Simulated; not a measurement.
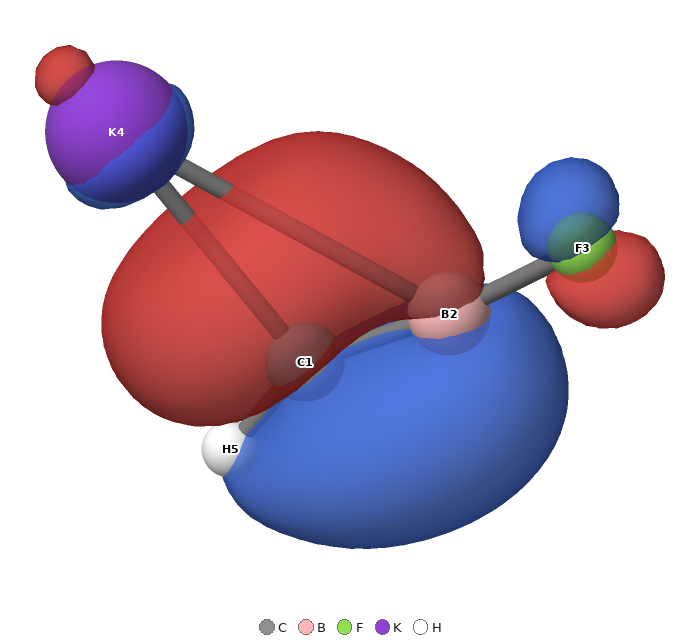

CHBFK. The HOMO−1 at ±0.1 Å⁻³ᐟ² (blue and red are the two phases), seen at an oblique angle.

Geometry: B3LYP-D3(BJ)/6-311G**.

All numbers below come from isolated molecule in a Gaussian basis; Kohn-Sham density functional theory, functional PBE0.

```yaml
atoms:
  - { symbol: C, position_ang: [-0.2516, -0.2460, 0.2935] }
  - { symbol: B, position_ang: [-0.6809, 0.7737, 1.0365] }
  - { symbol: F, position_ang: [-1.1023, 1.8895, 1.6190] }
  - { symbol: K, position_ang: [-0.0234, 0.7759, -2.1012] }
  - { symbol: H, position_ang: [0.0412, -1.2743, 0.2119] }
```

Where does this orbital lie, and at what energy?

By Hirshfeld shares it lies mainly on C1 (about 55 %) and B2 (about 25 %); it is symmetric in the molecular plane (an in-plane orbital: σ, lone-pair or in-plane π type). Its energy is −4.84 eV.

Time and hardware: the run behind this (5 atoms in its input) took 2.6 s of wall time on 2 threads of Arm Neoverse V2. The host was shared, and the program was a development build.
